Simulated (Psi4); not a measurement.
# U-r2SCAN/def2-QZVPD (density fitting, sweep point 6) run of CoCl2 (SMILES [Cl][Co][Cl])

Aim: the vertical quartet–doublet gap of CoCl2 at U-r2SCAN/def2-QZVPD (density fitting, sweep point 6), from 2 runs. 

Program for the calculation: Psi4 1.11.

1 further run of the same task is left out (it didn't finish).

## 1. Starting point

The species is CoCl2 (3 atoms), meant as a quartet with charge 0. SMILES: `[Cl][Co][Cl]`. The shape comes from GFN2-xTB, which is rough for such elements, and wasn't checked as a minimum.

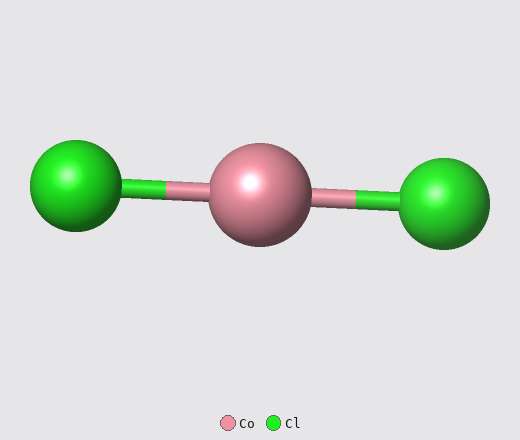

Viewed from a chosen angle; cobalt pink, chlorine green.

## 2. A single-point energy at U-r2SCAN/def2-QZVPD (density fitting, sweep point 6)

job.inp reads:

```
memory 1600 mb

molecule {
  0 4
  Co     0.00032125     0.00018897     0.00043464
  Cl    -0.02828920    -0.03541347     3.67961802
  Cl     0.02794905     0.03522449    -3.68007155
  units au
  symmetry c1
}

set {
  basis def2-QZVPD
  reference uks
  puream true
  scf_type df
  dft_radial_points 99
  dft_spherical_points 590
  maxiter 150
}

energy('r2scan')
```

Run with:

```sh
$ psi4 job.inp job.out -n 1
```

job.out:

```text
[...]
  Running in c1 symmetry.
[...]
  Nuclear repulsion =  288.713282683291482
[...]
  Multiplicity = 4
[...]
  Nalpha       = 32
  Nbeta        = 29
[...]
    Number of basis functions: 242
[...]
   @DF-UKS iter   1: -2296.05511211532303    6.34763e+00   2.21389e-02 ADIIS/DIIS
[...]
   @DF-UKS iter  15: -2303.29116535080948   -4.36760e-07   4.72876e-07 DIIS
[...]
   @S^2 Observed:                3.762484283E+00
[...]
    Orbital Energies [Eh]
    ---------------------
    Alpha Occupied:
       1A   -277.140472     2A   -101.202538     3A   -101.202455
       4A    -32.820838     5A    -28.434455     6A    -28.434449
       7A    -28.429360     8A     -9.380038     9A     -9.379945
      10A     -7.119017    11A     -7.119017    12A     -7.118923
      13A     -7.118923    14A     -7.118614    15A     -7.118523
      16A     -3.854677    17A     -2.525633    18A     -2.525620
      19A     -2.524190    20A     -0.808431    21A     -0.790711
      22A     -0.443478    23A     -0.421557    24A     -0.421554
      25A     -0.392080    26A     -0.349512    27A     -0.341686
      28A     -0.336965    29A     -0.336963    30A     -0.292039
      31A     -0.290052    32A     -0.290050
[...]
  @DF-UKS Final Energy: -2303.29116535080948
   => Energetics <=
    Nuclear Repulsion Energy =            288.7132826832914816
    One-Electron Energy =               -3761.2891793146641248
    Two-Electron Energy =                1285.1477911161291559
    DFT Exchange-Correlation Energy =    -115.8630598355662045
    Empirical Dispersion Energy =           0.0000000000000000
    VV10 Nonlocal Energy =                  0.0000000000000000
    Total Energy =                      -2303.2911653508094787
[...]
 Multipole Moments:
 ------------------------------------------------------------------------------------
     Multipole            Electronic (a.u.)      Nuclear  (a.u.)        Total (a.u.)
 ------------------------------------------------------------------------------------
 L = 1.  Multiply by 2.5417464519 to convert [e a0] to [Debye]
 Dipole X            :         -0.0007129            0.0005080           -0.0002049
 Dipole Y            :          0.0017601           -0.0005923            0.0011678
 Dipole Z            :         -0.0000004            0.0000000           -0.0000004
 Magnitude           :                                                    0.0011856
[...]
```

It took 1.7 min on 1 thread of Intel Xeon Platinum 8375C at 2.90GHz (Ice Lake), shared host; peak memory 1.1 GiB.

## 3. The doublet

input.dat reads:

```
memory 1.6 GB

molecule system {
  0 2
  Co     0.00032125     0.00018897     0.00043464
  Cl    -0.02828920    -0.03541347     3.67961802
  Cl     0.02794905     0.03522449    -3.68007155
  units bohr
  symmetry c1
}

set reference uks
set puream true
set scf_type df
set dft_radial_points 99
set dft_spherical_points 590
set maxiter 150

e, wfn = energy("r2scan/def2-QZVPD", return_wfn=True)
print_variables()
```

Run with:

```sh
$ psi4 -i input.dat -o output.dat -n 1
```

output.dat:

```text
[...]
  Running in c1 symmetry.
[...]
  Nuclear repulsion =  288.713282683291482
[...]
  Multiplicity = 2
[...]
  Nalpha       = 31
  Nbeta        = 30
[...]
    Number of basis functions: 242
[...]
   @DF-UKS iter   1: -2295.93541243155005    6.46733e+00   2.22139e-02 ADIIS/DIIS
[...]
   @DF-UKS iter  38: -2303.24848514465702    6.71726e-08   9.24374e-07 DIIS
[...]
   @S^2 Observed:                1.757677764E+00
[...]
    Orbital Energies [Eh]
    ---------------------
    Alpha Occupied:
       1A   -277.122600     2A   -101.205494     3A   -101.205417
       4A    -32.775162     5A    -28.405491     6A    -28.390669
       7A    -28.384763     8A     -9.382558     9A     -9.382474
      10A     -7.122217    11A     -7.122132    12A     -7.121487
      13A     -7.121402    14A     -7.121010    15A     -7.120928
      16A     -3.772172    17A     -2.486740    18A     -2.425932
      19A     -2.423231    20A     -0.808264    21A     -0.792508
      22A     -0.424555    23A     -0.403328    24A     -0.386993
      25A     -0.349153    26A     -0.339317    27A     -0.336728
      28A     -0.311263    29A     -0.282994    30A     -0.268136
      31A     -0.256187
[...]
  @DF-UKS Final Energy: -2303.24848514465702
   => Energetics <=
    Nuclear Repulsion Energy =            288.7132826832914816
    One-Electron Energy =               -3761.7490462072319133
    Two-Electron Energy =                1285.6086308826136246
    DFT Exchange-Correlation Energy =    -115.8213525033296492
    Empirical Dispersion Energy =           0.0000000000000000
    VV10 Nonlocal Energy =                  0.0000000000000000
    Total Energy =                      -2303.2484851446570246
[...]
 Multipole Moments:
 ------------------------------------------------------------------------------------
     Multipole            Electronic (a.u.)      Nuclear  (a.u.)        Total (a.u.)
 ------------------------------------------------------------------------------------
 L = 1.  Multiply by 2.5417464519 to convert [e a0] to [Debye]
 Dipole X            :         -0.0006872            0.0005080           -0.0001792
 Dipole Y            :          0.0019935           -0.0005923            0.0014012
 Dipole Z            :          0.0000564            0.0000000            0.0000564
 Magnitude           :                                                    0.0014137
[...]
```

Wall time 4.4 min (1 thread of Intel Xeon Platinum 8375C at 2.90GHz (Ice Lake), shared host); peak memory 1.1 GiB.

## 4. Outcome

At U-r2SCAN/def2-QZVPD (density fitting, sweep point 6):

```
                                        quantity           value
                           quartet: total energy  -2303.29117 Eh
                          quartet: dipole moment          0.00 D
     quartet: HOMO energy (highest over α and β)        -6.89 eV
      quartet: LUMO energy (lowest over α and β)        -5.28 eV
                                   quartet: ⟨S²⟩           3.762
                           doublet: total energy  -2303.24849 Eh
                          doublet: dipole moment          0.00 D
     doublet: HOMO energy (highest over α and β)        -6.97 eV
      doublet: LUMO energy (lowest over α and β)        -6.04 eV
                                   doublet: ⟨S²⟩           1.758
vertical energy of the doublet above the quartet        1.161 eV
```

What this shows: At this shape the doublet lies 1.16 eV (112 kJ/mol) above the quartet. ⟨S²⟩ (doublet) is 1.76 where a pure doublet has 0.75: the reference is spin-contaminated.
